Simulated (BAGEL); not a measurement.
# C3H4F2 (SMILES F/C=C/CF): HF/6-31G(d) (density fitting with qzvpp-jkfit, spherical functions)

What is the energy change on altering one bond length of C3H4F2 at HF/6-31G* (density fitting with qzvpp-jkfit, spherical functions)? 

The results are computed with BAGEL 1.2.2.

1 further run of the same task is left out (set aside as unsound or not needed). Runs told in other sessions of the task aren't counted.

## (1) The molecule

The species is C3H4F2 (9 atoms), meant as a singlet with charge 0. As SMILES, `F/C=C/CF`. The coordinates come from a GFN2-xTB relaxation. This is one conformer, not always the lowest.

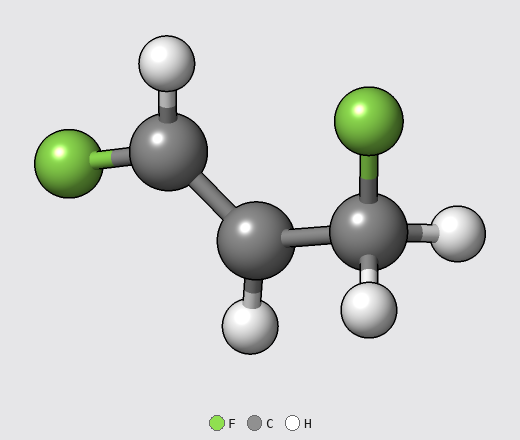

Viewed from a chosen angle; fluorine green, carbon grey, hydrogen white.

## (2) The energy at HF/6-31G(d) (density fitting with qzvpp-jkfit, spherical functions)

calc.json

```json
{ "bagel" : [

{
  "title" : "molecule",
  "basis" : "6-31gs.json",
  "df_basis" : "qzvpp-jkfit",
  "angstrom" : "true",
  "geometry" : [
    { "atom" : "F", "xyz" : [       0.106490,       1.712920,       1.897720 ] },
    { "atom" : "C", "xyz" : [       0.084330,       1.141770,       0.685890 ] },
    { "atom" : "C", "xyz" : [      -0.028420,      -0.164490,       0.541730 ] },
    { "atom" : "C", "xyz" : [      -0.056610,      -0.846930,      -0.785020 ] },
    { "atom" : "F", "xyz" : [       0.055160,       0.043280,      -1.820550 ] },
    { "atom" : "H", "xyz" : [       0.169070,       1.862730,      -0.113280 ] },
    { "atom" : "H", "xyz" : [      -0.107530,      -0.812160,       1.401370 ] },
    { "atom" : "H", "xyz" : [      -1.001940,      -1.385880,      -0.928350 ] },
    { "atom" : "H", "xyz" : [       0.779440,      -1.551250,      -0.879520 ] }
  ]
},

{
  "title" : "hf"
},

{
  "title" : "print",
  "file" : "orbitals.molden",
  "orbitals" : "true"
}

]}
```

The basis set 6-31G* is read from a file made from the Basis Set Exchange's data (not shown).

Command:

```sh
$ BAGEL_NUM_THREADS=1 BAGEL calc.json > calc.out
```

Standard output:

```text
* using 1 threads per process

  ===============================================================
  ===============================================================

  *** Geometry ***

  { "atom" : "F", "xyz" : [      0.201237,      3.236950,      3.586171 ] },
  { "atom" : "C", "xyz" : [      0.159361,      2.157633,      1.296144 ] },
  { "atom" : "C", "xyz" : [     -0.053706,     -0.310841,      1.023721 ] },
  { "atom" : "C", "xyz" : [     -0.106977,     -1.600466,     -1.483473 ] },
  { "atom" : "F", "xyz" : [      0.104237,      0.081787,     -3.440341 ] },
  { "atom" : "H", "xyz" : [      0.319496,      3.520050,     -0.214068 ] },
  { "atom" : "H", "xyz" : [     -0.203202,     -1.534760,      2.648206 ] },
  { "atom" : "H", "xyz" : [     -1.893392,     -2.618934,     -1.754327 ] },
  { "atom" : "H", "xyz" : [      1.472928,     -2.931438,     -1.662052 ] },

  Number of auxiliary basis functions:      451

  Since a DF basis is specified, we compute 2- and 3-index integrals:
    o Being stored without compression. Storage requirement is 0.022 GB

  Number of basis functions:       78
  Number of electrons      :       40

    * METHOD: MOLECULE                             0.19

  *** RHF ***

  === Nuclear Repulsion ===
   168.0105793981

      * DIIS with orbital gradients will be used.

  === RHF iteration (6-31gs.json) ===
      0       -314.58494827          0.01906909           0.05
      1       -314.71555437          0.01052664           0.06
      2       -314.76044002          0.00189038           0.05
      3       -314.76227430          0.00043150           0.05
      4       -314.76237125          0.00012292           0.06
      5       -314.76238088          0.00003762           0.05
      6       -314.76238198          0.00001828           0.06
      7       -314.76238223          0.00000387           0.05
      8       -314.76238224          0.00000213           0.05
      9       -314.76238224          0.00000064           0.06
     10       -314.76238224          0.00000029           0.05
     11       -314.76238224          0.00000010           0.06
     12       -314.76238224          0.00000004           0.05
     13       -314.76238224          0.00000001           0.06
     14       -314.76238224          0.00000000           0.06
    * SCF iteration converged.

    * Permanent dipole moment:
           (    0.063752,     0.678222,     0.026694) a.u.

    * METHOD: HF                                   0.93

    * METHOD: PRINT                                0.01

  ===============================================================
```

Wall time 1.3 s (1 thread of Arm Neoverse V2, shared host); peak memory 0.1 GiB.

## (3) The distorted shape, same level

hf.json

```json
{ "bagel": [

{
  "title": "molecule",
  "basis": "6-31gs.json",
  "df_basis": "qzvpp-jkfit",
  "angstrom": "true",
  "geometry": [
    { "atom": "F", "xyz": [    0.123405,    1.908887,    1.919347 ] },
    { "atom": "C", "xyz": [    0.101245,    1.337737,    0.707517 ] },
    { "atom": "C", "xyz": [   -0.028420,   -0.164490,    0.541730 ] },
    { "atom": "C", "xyz": [   -0.056610,   -0.846930,   -0.785020 ] },
    { "atom": "F", "xyz": [    0.055160,    0.043280,   -1.820550 ] },
    { "atom": "H", "xyz": [    0.185985,    2.058697,   -0.091653 ] },
    { "atom": "H", "xyz": [   -0.107530,   -0.812160,    1.401370 ] },
    { "atom": "H", "xyz": [   -1.001940,   -1.385880,   -0.928350 ] },
    { "atom": "H", "xyz": [    0.779440,   -1.551250,   -0.879520 ] }
  ]
},
{ "title": "hf", "charge": 0 },
{ "title": "print", "file": "orbitals.molden", "orbitals": "true" }

]}
```

The basis set 6-31G* is read from a file made from the Basis Set Exchange's data (not shown).

Command:

```sh
$ BAGEL_NUM_THREADS=1 BAGEL hf.json > hf.out
```

Standard output:

```text
* using 1 threads per process

  ===============================================================
  ===============================================================

  *** Geometry ***

  { "atom" : "F", "xyz" : [      0.233202,      3.607274,      3.627040 ] },
  { "atom" : "C", "xyz" : [      0.191325,      2.527957,      1.337013 ] },
  { "atom" : "C", "xyz" : [     -0.053706,     -0.310841,      1.023721 ] },
  { "atom" : "C", "xyz" : [     -0.106977,     -1.600466,     -1.483473 ] },
  { "atom" : "F", "xyz" : [      0.104237,      0.081787,     -3.440341 ] },
  { "atom" : "H", "xyz" : [      0.351461,      3.890374,     -0.173199 ] },
  { "atom" : "H", "xyz" : [     -0.203202,     -1.534760,      2.648206 ] },
  { "atom" : "H", "xyz" : [     -1.893392,     -2.618934,     -1.754327 ] },
  { "atom" : "H", "xyz" : [      1.472928,     -2.931438,     -1.662052 ] },

  Number of auxiliary basis functions:      451

  Since a DF basis is specified, we compute 2- and 3-index integrals:
    o Being stored without compression. Storage requirement is 0.022 GB

  Number of basis functions:       78
  Number of electrons      :       40

    * METHOD: MOLECULE                             0.20

  *** RHF ***

  === Nuclear Repulsion ===
   163.0547610564

      * DIIS with orbital gradients will be used.

  === RHF iteration (6-31gs.json) ===
      0       -314.53997275          0.01917526           0.06
      1       -314.67026434          0.01093142           0.05
      2       -314.71872241          0.00183218           0.05
      3       -314.72063370          0.00035623           0.06
      4       -314.72070816          0.00013827           0.05
      5       -314.72071985          0.00004424           0.05
      6       -314.72072138          0.00002351           0.06
      7       -314.72072178          0.00000625           0.05
      8       -314.72072181          0.00000360           0.06
      9       -314.72072182          0.00000139           0.04
     10       -314.72072182          0.00000074           0.06
     11       -314.72072182          0.00000029           0.05
     12       -314.72072182          0.00000012           0.06
     13       -314.72072182          0.00000004           0.06
     14       -314.72072182          0.00000001           0.05
    * SCF iteration converged.

    * Permanent dipole moment:
           (    0.058167,     0.611556,     0.009420) a.u.

    * METHOD: HF                                   0.93

    * METHOD: PRINT                                0.01

  ===============================================================
```

Run time: 1.3 s. Hardware: 1 thread of Arm Neoverse V2, shared host; peak memory 0.1 GiB.

## (4) Results

Level: HF/6-31G* (density fitting with qzvpp-jkfit, spherical functions).

| quantity | value |
| --- | --- |
| first shape: total energy | -314.76238 Eh |
| first shape: dipole moment | 1.73 D |
| first shape: HOMO energy | -10.13 eV |
| first shape: LUMO energy | 4.92 eV |
| first shape: HOMO–LUMO gap | 15.05 eV |
| distorted shape: total energy | -314.72072 Eh |
| distorted shape: dipole moment | 1.56 D |
| distorted shape: HOMO energy | -9.06 eV |
| distorted shape: LUMO energy | 3.67 eV |
| distorted shape: HOMO–LUMO gap | 12.73 eV |
| energy change with the C2–C3 bond stretched from 1.319 to 1.517 Å | 1.134 eV |

In words: With the C2–C3 bond stretched from 1.319 to 1.517 Å the energy rises by 1.13 eV (26 kcal/mol). The first shape isn't relaxed at this level, so the change isn't measured from a minimum.
